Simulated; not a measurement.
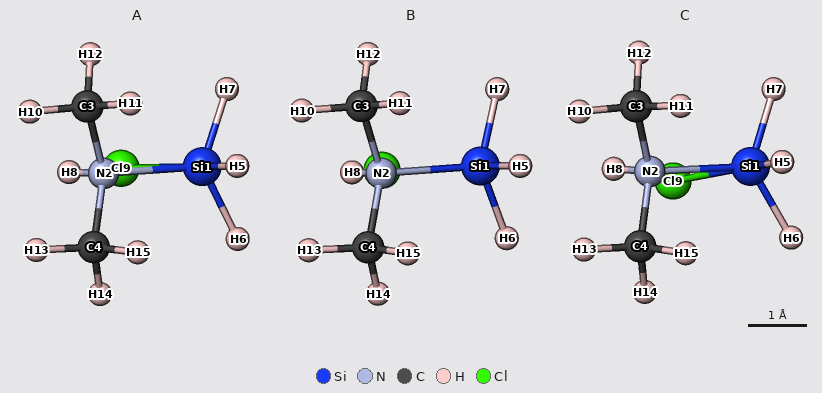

3 geometries from one relaxation of C$_{2}$H$_{10}$ClNSi (started from a transition state, displaced along its imaginary mode), in shuffled order. The picture is a ball-and-stick view, seen from a free direction.

All numbers below come from RKS PBE0-D4/def2-TZVP. (force threshold 0.005 eV/Å; at most 200 steps)

> Put them in the order of the run, from the start to the converged end.

B, A, C. They are steps 0, 4, 22, at +1.89 kcal/mol, +0.37 kcal/mol relative to the last. The atom that moves furthest after the best rigid fit is Cl9 (0.35 Å). Largest moves by element: Cl 0.35 Å, H 0.23 Å, Si 0.13 Å, N 0.10 Å, C 0.06 Å. Some distances before and after: Si1–Cl9 2.667 → 2.356 Å, H8–Cl9 1.992 → 2.217 Å, Si1–N2 1.884 → 1.942 Å, Si1–H5 1.515 → 1.530 Å. Among the angles between lasting bonds that change: N2–Si1–H5 93.4° → 85.5°, N2–Si1–H6 113.6° → 121.0°, H5–Si1–H6 104.1° → 97.9°. The energy falls by 1.89 kcal/mol in 21 accepted moves (22 points after the start). The largest force component goes from 0.82 to 0.0046 eV/Å. The line search rejected the trial step at point 7 of the run, counted from 0. The forces were under the threshold at step 11 (counted from 0), but the run went on from there.

Cost: the PBE0-D4/def2-TZVP run behind this (15 atoms in its input) took 2 min on 8 threads of Intel Xeon at 2.5 GHz. Command: `dft run in.yaml --threads 8 --pin off --events-out ev --progress --plain --max-ram 19148MiB`. The host was shared, so the time is rough. The program was a development build.
